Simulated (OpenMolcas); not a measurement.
**CH₄Si (charge +1): single-point calculation**

- system: CH₄Si, charge +1, multiplicity 2
- method: NEVPT2/STO-3G (OpenMolcas 26.06)

The geometry is that of the parent species in another charge or spin state. The geometry comes from this level: GFN2-xTB.

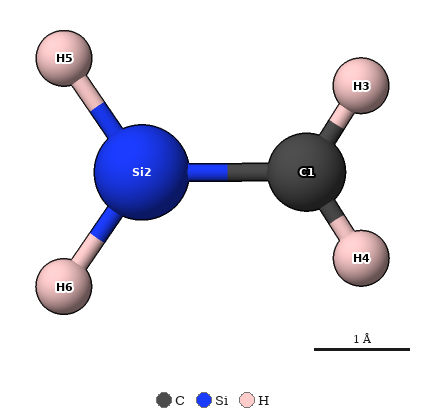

Fig. 1: The structure (ball-and-stick view, seen on its broad side; atoms are numbered from 1 in the order of the input). Bond lengths as drawn: C–H 1.08 Å, C–Si 1.75 Å and H–Si 1.46 Å.

**Input file**
```
&gateway
baslib = $CurrDir
coord = geom.xyz
basis = STO-3G
group = NoSym
&seward
&rasscf
fileorb = $CurrDir/step2.RasOrb
spin = 2
nactel = 3 0 0
inactive = 10
ras2 = 3
orblisting = Nothing
&caspt2
sc-nevpt2
frozen = 6
```

**File geom.xyz**
```
6

C     -0.738690    -0.547160    -0.265100
Si     0.611270     0.451760     0.218260
H     -1.408510    -0.996610     0.448130
H     -0.962920    -0.758160    -1.296740
H      0.952980     0.765970     1.600750
H      1.545870     1.084200    -0.705300
```

Run on 1 thread of Arm Neoverse V2, 112 GiB of memory available, shared host.

Launched with:
```bash
export MOLCAS_MEM=1860
pymolcas step4.input > step4.log
```

**What the program printed**
```
--- Start Module: gateway ---

                                              &GATEWAY

                       available to each process: 1.9 GB of memory, 1 thread

 Basis Set     1 Label: C.STO-3G
 Basis set is read from library:.
 basistype.tbl is not found

 Basis Set     2 Label: SI.STO-3G
 Basis set is read from library:.
 basistype.tbl is not found

 Basis Set     3 Label: H.STO-3G
 Basis set is read from library:.
 basistype.tbl is not found

++    Symmetry information:
      ---------------------

                    Character Table for C1

                             E
                    a        1  x, y, xy, Rz, z, xz, Ry, yz, Rx, I
--

++    Basis set information:
      ----------------------

      Basis set label: C.STO-3G.........

      Electronic valence basis set:
      ------------------
      Associated Effective Charge   6.000000 au
      Associated Actual Charge      6.000000 au
      Nuclear Model: Point charge

      Shell  nPrim  nBasis  Cartesian Spherical Contaminant
         s       6       2        X
         p       3       1        X

      Basis set label: SI.STO-3G.........

      Electronic valence basis set:
      ------------------
      Associated Effective Charge  14.000000 au
      Associated Actual Charge     14.000000 au
      Nuclear Model: Point charge

      Shell  nPrim  nBasis  Cartesian Spherical Contaminant
         s       9       3        X
         p       6       2        X

      Basis set label: H.STO-3G.........

      Electronic valence basis set:
      ------------------
      Associated Effective Charge   1.000000 au
      Associated Actual Charge      1.000000 au
      Nuclear Model: Point charge

      Shell  nPrim  nBasis  Cartesian Spherical Contaminant
         s       3       1        X
--

++    Molecular structure info:
      -------------------------

                    ************************************************
                    **** Cartesian Coordinates / bohr, angstrom ****
                    ************************************************

     Center  Label                x              y              z                     x              y              z
        1      C1              -1.395922      -1.033983      -0.500966             -0.738690      -0.547160      -0.265100
        2      SI2              1.155133       0.853703       0.412452              0.611270       0.451760       0.218260
        3      H3              -2.661698      -1.883320       0.846843             -1.408510      -0.996610       0.448130
        4      H4              -1.819655      -1.432715      -2.450483             -0.962920      -0.758160      -1.296740
        5      H5               1.800871       1.447474       3.024979              0.952980       0.765970       1.600750
        6      H6               2.921271       2.048841      -1.332824              1.545870       1.084200      -0.705300

                    ***************************************
                    *    InterNuclear Distances / bohr    *
                    ***************************************

               1 C1            2 SI2           3 H3            4 H4            5 H5            6 H6
    1 C1       0.000000
    2 SI2      3.302358        0.000000
    3 H3       2.034737        4.716798        0.000000
    4 H4       2.034491        4.719477        3.432848        0.000000
    5 H5       5.367439        2.755874        5.979380        7.168290        0.000000
    6 H6       5.369724        2.755646        7.168150        5.987218        4.539536        0.000000

                    *******************************************
                    *    InterNuclear Distances / angstrom    *
                    *******************************************

               1 C1            2 SI2           3 H3            4 H4            5 H5            6 H6
    1 C1       0.000000
    2 SI2      1.747533        0.000000
    3 H3       1.076736        2.496022        0.000000
    4 H4       1.076606        2.497440        1.816585        0.000000
    5 H5       2.840326        1.458346        3.164152        3.793296        0.000000
    6 H6       2.841536        1.458225        3.793222        3.168299        2.402219        0.000000

                    **************************************
                    *    Valence Bond Angles / degree    *
                    **************************************
                          Atom centers                 Phi
                      3 H3       1 C1       4 H4       115.05
                      5 H5       2 SI2      6 H6       110.90
--

            Nuclear Potential Energy             50.78946727 au

--- Stop Module: gateway /rc=_RC_ALL_IS_WELL_ ---

--- Start Module: seward ---

                                              &SEWARD

                       available to each process: 1.9 GB of memory, 1 thread

               SEWARD will generate:
                  Multipole Moment integrals up to order  2
                  Kinetic Energy integrals
                  Nuclear Attraction integrals (point charge)
                  One-Electron Hamiltonian integrals
                  Velocity integrals
                  Orbital angular momentum around (  0.3592   0.2649   0.1276 )
                  Velocity quadrupole around (  0.3592   0.2649   0.1276 )
                  Two-Electron Repulsion integrals

                   Integrals are discarded if absolute value <: 1.00E-14
                   Integral cutoff threshold is set to       <: 1.00E-16

            Nuclear Potential Energy             50.78946727 au

      Basis set specifications :
      Symmetry species         a
      Basis functions           18

--- Stop Module: seward /rc=_RC_ALL_IS_WELL_ ---

--- Start Module: rasscf ---

                                              &RASSCF

                       available to each process: 1.9 GB of memory, 1 thread

      Header of the ONEINT file:
      --------------------------

      OrdInt status: non-squared

      Cartesian coordinates in angstrom:
      -----------------------------------------------------
      No.  Label        X            Y            Z
      -----------------------------------------------------
       1   C1        -0.73869000  -0.54716000  -0.26510000
       2   SI2        0.61127000   0.45176000   0.21826000
       3   H3        -1.40851000  -0.99661000   0.44813000
       4   H4        -0.96292000  -0.75816000  -1.29674000
       5   H5         0.95298000   0.76597000   1.60075000
       6   H6         1.54587000   1.08420000  -0.70530000
      -----------------------------------------------------
      Nuclear repulsion energy =   50.78946727

++    Wave function specifications:
      -----------------------------

      Number of closed shell electrons          20
      Number of electrons in active shells       3
      Max number of holes in RAS1 space          0
      Max nr of electrons in RAS3 space          0
      Number of inactive orbitals               10
      Number of active orbitals                  3
      Number of secondary orbitals               5
      Spin quantum number                      0.5
      State symmetry                             1
--

++    Orbital specifications:
      -----------------------

      Symmetry species                           1
                                                 a
      Frozen orbitals                            0
      Inactive orbitals                         10
      Active orbitals                            3
      RAS1 orbitals                              0
      RAS2 orbitals                              3
      RAS3 orbitals                              0
      Secondary orbitals                         5
      Deleted orbitals                           0
      Number of basis functions                 18
--

++    CI expansion specifications:
      ----------------------------

      Number of CSFs                             8
      Number of determinants                     9
      Number of root(s) required                 1
      Root chosen for geometry opt.              1
      CI root used                               1

      highest root included in the CI            1
      max. size of the explicit Hamiltonian      8
--

++    Optimization specifications:
      ----------------------------

      RASSCF algorithm: Conventional
      Maximum number of macro iterations       200
      Maximum number of SX iterations          100
      Threshold for RASSCF energy            1.000E-08
      Threshold for max MO rotation          1.000E-01
      Threshold for max BLB element          1.000E-04
      Level shift parameter                  5.000E-01
      Make Quasi-Newton update
--

      The MO-coefficients are taken from the file:
      step2.RasOrb
      Title: RASSCF average (pseudo-natural) orbitals

      Total molecular charge    1.00

      ************************************************************************************************************************
      *                                            Wave function control section                                             *
      ************************************************************************************************************************

                                         RASSCF iterations: Energy and convergence statistics
                                         ----------------------------------------------------

          iter iter root      energy       change     param      element    value   shift minimum  type update hh:mm:ss
 Nr of preliminary CI iterations:   1
        1   1    3    1  -325.07343212    0.00E+00  -3.35E-06    8  14 1 -1.95E-06   0.20   0.00    SX    NO    0:00:00
        2   1    2    1  -325.07343212   -1.43E-11  -1.52E-06    8  14 1 -9.62E-07   0.20   0.00    SX    NO    0:00:00
        3   1    2    1  -325.07343212   -4.04E-12   9.34E-07    8  14 1 -4.98E-07   0.20   0.00    SX    NO    0:00:00
        4   1    2    1  -325.07343212   -1.14E-12   6.76E-07   11  14 1 -2.98E-07   0.20   0.00    SX    NO    0:00:00
      Convergence after  4 iterations
        5   1    2    1  -325.07343212   -1.02E-12   6.76E-07   11  14 1 -2.06E-07   0.20   0.00    SX    NO    0:00:00

      ************************************************************************************************************************
                                                      Wave function printout:
                       occupation of active orbitals, and spin coupling of open shells (u,d: Spin up or down)
      ************************************************************************************************************************

      Note: transformation to natural orbitals
      has been made, which may change the order of the CSFs.

      printout of CI-coefficients larger than  0.05 for root  1
      energy=    -325.073432
      conf/sym  111     Coeff  Weight
             1  2u0   0.99338 0.98680
             8  0u2   0.11417 0.01303

      Natural orbitals and occupation numbers for root  1
      sym 1:   1.973768   1.000000   0.026232

      ************************************************************************************************************************
      *                                                    Final results                                                     *
      ************************************************************************************************************************

++    Final optimization conditions:
      ------------------------------

      Average CI energy                            -325.07343212
      RASSCF energy for state  1                   -325.07343212
      Super-CI energy                                -0.00000000
      RASSCF energy change                           -0.00000000
      Max change in MO coefficients               5.070E-07
      Max non-diagonal density matrix element     6.758E-07
      Maximum BLB matrix element                 -2.059E-07
      (orbital pair  11,  14 in symmetry   1)
      Norm of electronic gradient            3.730E-07
--

      Final state energy(ies):
      ------------------------

::    RASSCF root number  1 Total energy:   -325.07343212
      Von Neumann Entropy (Root   1) =  0.60080

      Mulliken population analysis for root number:  1
      -----------------------------------------------

++    Molecular charges:
      ------------------

      Mulliken charges per centre
      ---------------------------

                C1      SI2     H3      H4      H5      H6
      Total    6.2588 12.9925  0.8554  0.8551  1.0189  1.0192

      N-E     -0.2588  1.0075  0.1446  0.1449 -0.0189 -0.0192

      Total electronic charge=   23.000000

      Total            charge=    1.000000
--

      Expectation values of various properties for root number:  1
      -----------------------------------------------------------

++    Molecular properties:
      ---------------------

      Charge (e):
                      =    1.0000
      Dipole Moment (debye):
      Origin of the operator (angstrom)=    0.1901    0.1402    0.0675
                   X=  7.0134E-01               Y=  5.1770E-01               Z=  2.5221E-01           Total=  9.0747E-01
      Center of Charge (angstrom)
                     X=    0.33610597               Y=    0.24796314               Z=    0.12004783
      Quadrupole Moment (debye*angstrom):
      Origin of the operator (angstrom)=    0.1901    0.1402    0.0675
                  XX= -1.3903E+01              XY=  7.9657E-01              XZ=  6.1613E-01              YY= -1.4373E+01
                  YZ=  4.1288E-01              ZZ= -1.5631E+01
      In traceless form (debye*angstrom)
                  XX=  1.0989E+00              XY=  1.1949E+00              XZ=  9.2419E-01              YY=  3.9361E-01
                  YZ=  6.1933E-01              ZZ= -1.4925E+00
--

      Mulliken spin population analysis for root number:  1
      ---------------------------------------------------

++    Molecular charges:
      ------------------

      Mulliken spin population per centre
      ---------------------------

                C1      SI2     H3      H4      H5      H6
      Total    0.8339  0.1797  0.0001  0.0000  0.0004 -0.0141

      Total electronic spin=    1.000000
--

      Average orbitals are written to the RASORB file
      Natural orbitals for root   1 are written to the RASORB.1 file
      Spin density orbitals for root   1 are written to the SPDORB.1 file

--- Stop Module: rasscf /rc=_RC_ALL_IS_WELL_ ---

--- Start Module: caspt2 ---

                                              &CASPT2

                       available to each process: 1.9 GB of memory, 1 thread

 ###############################################################################
 ###    WARNING: User changed nr of frozen orbitals.                         ###
 ###############################################################################

++    Wave function specifications:
      -----------------------------

      Number of closed shell electrons           8
      Number of electrons in active shells       3
      Max number of holes in RAS1 space          0
      Max number of electrons in RAS3 space      0
      Number of inactive orbitals                4
      Number of active orbitals                  3
      Number of secondary orbitals               5
      Spin quantum number                      0.5
      State symmetry                             1
      Number of CSFs                             8
      Number of CASSCF root(s) available         1
      NEVPT2 state passed to geometry opt.       1
      A file JOBMIX will be created
      This is a CASSCF or RASSCF reference function
--

++    Orbital specifications:
      -----------------------

      Symmetry species                           1
                                                 a
      Frozen orbitals                            6
      Inactive orbitals                          4
      Active orbitals                            3
      Secondary orbitals                         5
      Deleted orbitals                           0
      Number of basis functions                 18
--

++    NEVPT2 specifications:
      ----------------------

      Type of calculation                        SS-NEVPT2
      Internal contraction for energies          partially and strongly contracted
                                                 (PC-NEVPT2 and SC-NEVPT2)
      Denominator threshold for SC-NEVPT2        1.00E-09
      Fock operator                              state-specific
      0th-order Hamiltonian                      DYALL
      IPEA shift                                 0.00
      Real shift                                 0.00
      Imaginary shift                            0.00
      The input orbitals will be transformed to quasi-canonical
--

--------------------------------------------------------------------------------
 Estimated memory requirements:
  POLY3 :                   250248
  RHS:                      251179
  SIGMA :                   251440
  PRPCTL:                        0
 Available workspace:    232490972

++ NEVPT2 computation for group   1

********************************************************************************
 Multi-State initialization phase begins for group   1
--------------------------------------------------------------------------------
********************************************************************************
 Compute H0 matrices for state    1
--------------------------------------------------------------------------------
--------------------------------------------------------------------------------
 H0 matrices have been computed.

********************************************************************************
  NEVPT2 EQUATION SOLUTION
--------------------------------------------------------------------------------

  Total nr of NEVPT2 parameters:
   Before reduction:        1551
   After  reduction:        1304

 Variance of |WF0>:       0.1489861437
-----------------------------------------------------------------------------------------------------------------------------

  FINAL PC-NEVPT2 RESULT:

      Reference energy:        -325.0734321198
      E2 (Non-variational):      -0.0651030295
      E2 (Variational):          -0.0651030295
      Total energy:            -325.1385351493
      Residual norm:              0.0000000000
      Reference weight:           0.97098

      Contributions to the PC-NEVPT2 correlation energy
      Active & Virtual Only:         -0.0010188361
      One Inactive Excited:          -0.0168544370
      Two Inactive Excited:          -0.0472297564

  FINAL SC-NEVPT2 RESULT:

      Reference energy:        -325.0734321198
      E2 (Non-variational):      -0.0650422356
      E2 (Variational):          -0.0650422356
      Total energy:            -325.1384743554
      Residual norm:              0.0000000000
      Reference weight:           0.97110

      Contributions to the SC-NEVPT2 correlation energy
      Active & Virtual only:         -0.0010140884
      One Inactive Excited:          -0.0167986552
      Two Inactive Excited:          -0.0472294920

   (Skip denominator check etc. with SC-NEVPT2 wavefunction)

   (Skipping property calculation,
    use PROP keyword to activate)
--

  Total SC-NEVPT2 energies:
::    SC-NEVPT2 Root  1     Total energy:   -325.13847436

  A NEW JOBIPH FILE NAMED 'JOBMIX' IS PREPARED.
********************************************************************************
--- Stop Module: caspt2 /rc=_RC_ALL_IS_WELL_ ---

.##################.
.# Happy landing! #.
.##################.

    Timing: Wall=1.24 User=1.01 System=0.23
```

**Summary**

```csv
quantity,value
outcome,converged
total energy,−325.138474 hartree
basis functions,18
wall time,1.4 s
peak memory,0.37 GiB
```
